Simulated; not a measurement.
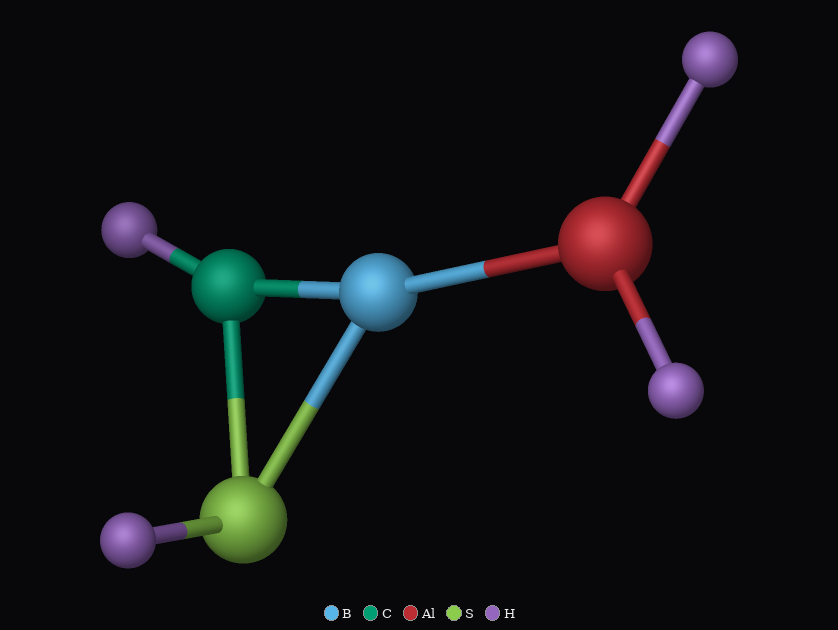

Every bond is drawn as one stick, whatever its order.

The computed structure is the end point of a PBE0-D4/def2-TZVP optimisation. No frequency run is at hand to confirm it as a minimum.

**Count the atoms of each element.**

CH4AlBS, 8 atoms: 1 carbon, 4 hydrogen, 1 aluminium, 1 boron and 1 sulfur.

**Count the bonded pairs by element.**

2 Al–H, 1 C–B, 1 S–H, 1 B–S, 1 Al–B, 1 C–H, 1 C–S. Sticks follow a distance rule.

**How many atoms are distinct by symmetry?**

8: 1 B, 1 C, 1 Al, 1 S, 1 H, 1 H, 1 H, 1 H.

The parts below concern this one geometry. Atoms keep their numbers from picture to picture.

### Shape

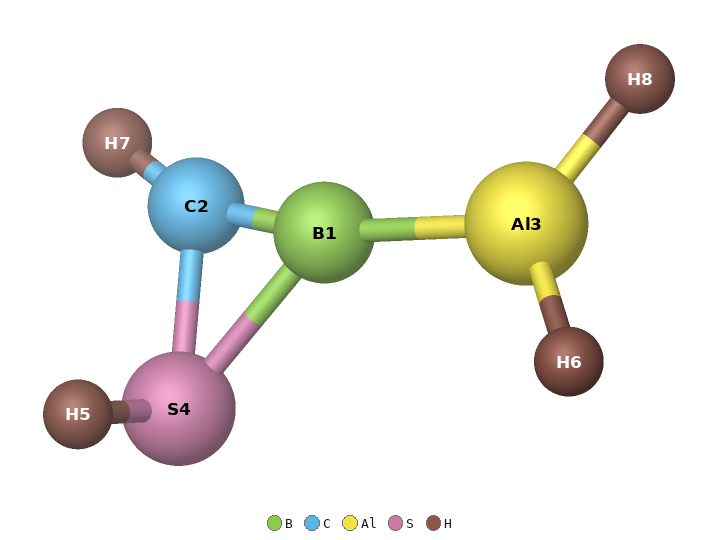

Numbered structure. No frequency run is at hand to confirm it as a minimum.

Give these bond angles: C2–B1–Al3, C2–B1–S4, Al3–B1–S4, B1–C2–S4, B1–C2–H7, S4–C2–H7, B1–Al3–H6, B1–Al3–H8, H6–Al3–H8, B1–S4–C2, B1–S4–H5, C2–S4–H5.

```json
{"angle": "C2–B1–Al3", "degrees": "168.0"}
{"angle": "C2–B1–S4", "degrees": "59.9"}
{"angle": "Al3–B1–S4", "degrees": "132.1"}
{"angle": "B1–C2–S4", "degrees": "78.0"}
{"angle": "B1–C2–H7", "degrees": "158.2"}
{"angle": "S4–C2–H7", "degrees": "123.8"}
{"angle": "B1–Al3–H6", "degrees": "120.3"}
{"angle": "B1–Al3–H8", "degrees": "120.7"}
{"angle": "H6–Al3–H8", "degrees": "119.0"}
{"angle": "B1–S4–C2", "degrees": "42.1"}
{"angle": "B1–S4–H5", "degrees": "104.5"}
{"angle": "C2–S4–H5", "degrees": "103.9"}
```

### Electronic properties

No frequency run is at hand to confirm it as a minimum. Method: RKS PBE0-D4/def2-TZVPP.

**Give the dispersion correction at this level.**

−14.0 kJ/mol.

**What is the LUMO energy (Kohn–Sham orbital)?**

−2.03 eV.

**What is the HOMO energy (Kohn–Sham orbital)?**

−6.82 eV.

### Dipole moment

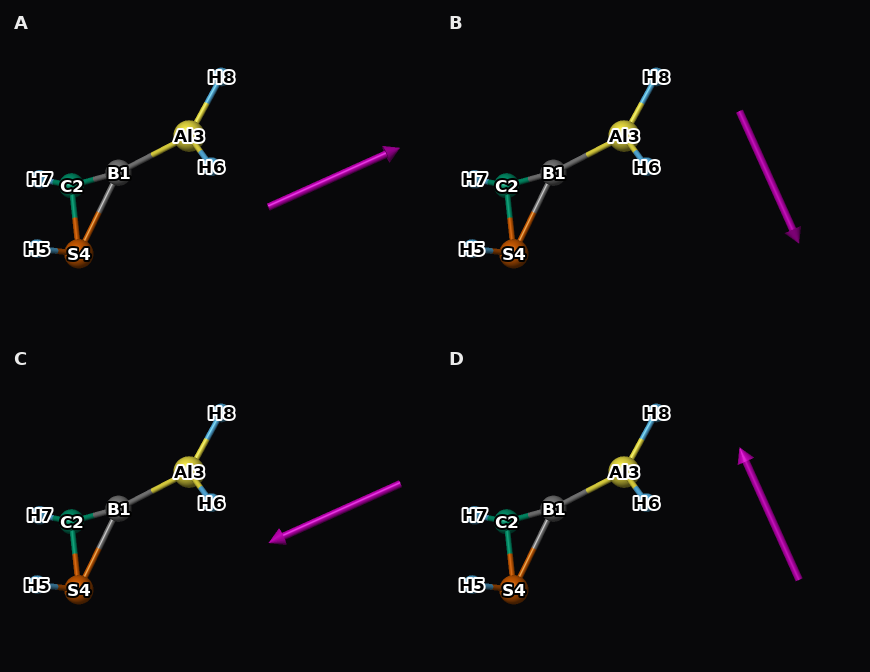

The same molecule four times, each with an arrow. No frequency run is at hand to confirm it as a minimum. Level of theory: RKS PBE0-D4/def2-TZVP.

**Which arrow points along the dipole moment, from the negative to the positive end?**

C. The dipole moment is 1.47 D; it points from the side of H8 to the side of H5 (the outermost atoms at the two ends).

### Charges

The questions are on Mulliken charges. No frequency run is at hand to confirm it as a minimum. Properties computed with RKS PBE0-D4/def2-TZVP.

**Which atom carries the highest charge (most positive or least negative)?**

Al3 (0.28 e).

**And the lowest?**

B1 (−0.23 e).

Give the Mulliken charges atom by atom.

```tsv
atom	value (e)
B1	−0.23
C2	−0.11
Al3	0.28
S4	−0.06
H5	0.14
H6	−0.10
H7	0.17
H8	−0.10
```

Mulliken values depend strongly on the basis set and can even reverse the polarity of a bond.

Wall times with 8 atoms in the input: PBE0-D4/def2-TZVPP, 3 s; PBE0-D4/def2-TZVP, 2.1 min. They ran on 2 threads of Arm Neoverse V2. Launch command: `dft run in.yaml --threads 2 --pin off --events-out ev --progress --plain --max-ram 4352MiB`. Each time covers all that its run computed. The hosts were shared, so the times are rough. The program was a development build.
